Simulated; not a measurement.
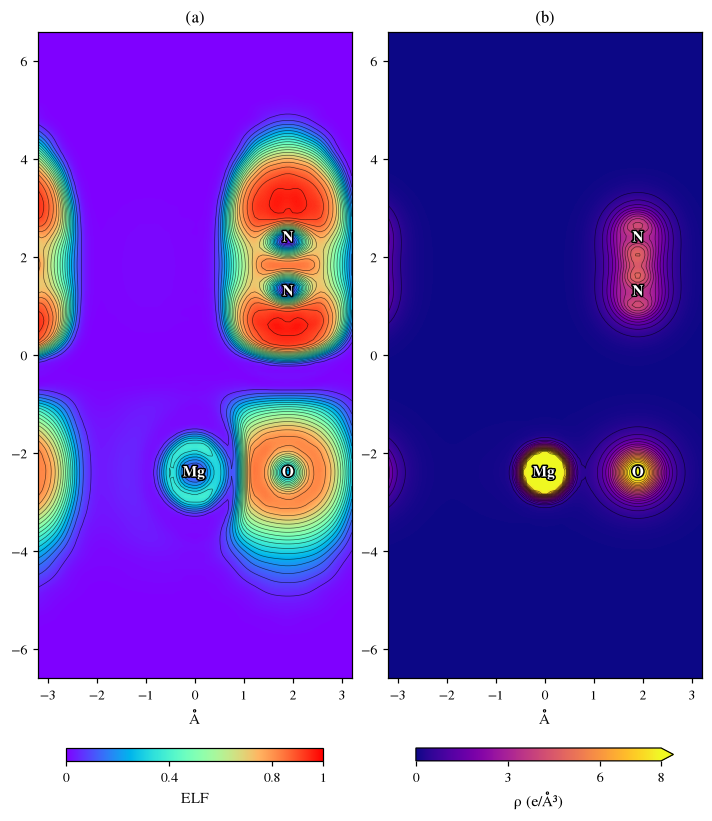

Figure 1: MgN$_{2}$O (slab). (a) electron localisation function; (b) valence pseudo-density on the (110) plane of the calculation cell, a cut from vacuum to vacuum.

A point of a scan over the structure, not its minimum; PAW files of the earlier set (soft_1).

Level of theory: DFT PBE+D3(BJ), scalar-relativistic, plane waves, PAW.

### Interpret the plot.

- Atoms in the plane: Mg, O and N.
- N–N (1.10 Å): ρ at the midpoint is about 4.5 e/Å³; the ELF peaks at about 0.85 between the atoms (inside overlapping PAW spheres, so only a guide); a multiple bond.
- Mg–O (1.90 Å): ρ is about 0.53 e/Å³ halfway; the ELF peaks at about 0.85 in the valence shell of O, 0.7 Å from its nucleus, and is about 0.40 at the midpoint; a largely ionic contact.
- The density dies away to nearly zero in the vacuum.
- The ELF also peaks beside N, away from the bonds: lone-pair regions.

The PBE+D3(BJ) relaxation behind this (4 atoms in its input) needed 41 s on one thread of Arm Neoverse V1, with a peak memory of 0.34 GiB. The host was shared, and the program was a development build.
